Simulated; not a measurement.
System: C3H8Al (SMILES C[CH2][Al+][CH3]) (charge +1).

```xyz
12

C    -1.4695    0.1547    1.2389
C    -0.6549    1.0530   -2.4426
C    -1.5832    1.3818    2.1783
Al   -1.0610    0.5845   -0.6147
H    -0.6855   -0.5351    1.5824
H    -2.4038   -0.4243    1.2297
H    -1.5281    0.8833   -3.0844
H     0.1762    0.4436   -2.8183
H    -0.3710    2.1101   -2.5138
H    -2.3871    2.0614    1.8798
H    -1.8124    1.0295    3.1893
H    -0.6504    1.9507    2.2351
```

Geometry: B3LYP/6-31G*.

Theory: isolated molecule in a Gaussian basis; Kohn-Sham density functional theory, functional PBE0.

**Predict the electron density and electron localisation function between the atoms.**

C–C (1.55 Å): ρ is about 1.5 e/Å³ halfway; the ELF peaks at about 0.95 between the atoms (localised, covalent bonding).
C–Al (1.93 Å): ρ at the midpoint is about 0.75 e/Å³; the ELF peaks at about 0.95 between the atoms; a shared but strongly polarised pair.
C–H (1.10 Å): ρ at the midpoint is about 1.9 e/Å³; the ELF climbs to about 1 towards the hydrogen, as it does in any bond to H: a covalent bond by its length.

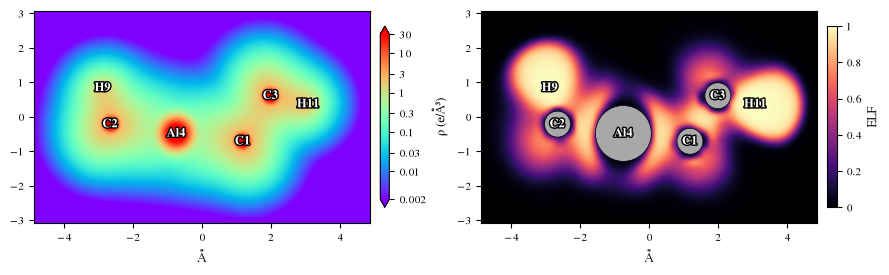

Computed electron density and electron localisation function on the plane of atoms C3, C1 and Al4, in this order. Grey discs cover the atomic cores in the ELF map. 

Timing: the run behind this (12 atoms in its input) took 10 s (wall time) on one thread of Arm Neoverse V2. Command: `dft run input.yaml --threads 1 --pin off --max-ram 2610MiB --events-out events.jsonl --progress --plain --runs-dir runs`. The host was shared with other jobs. The program was a development build.
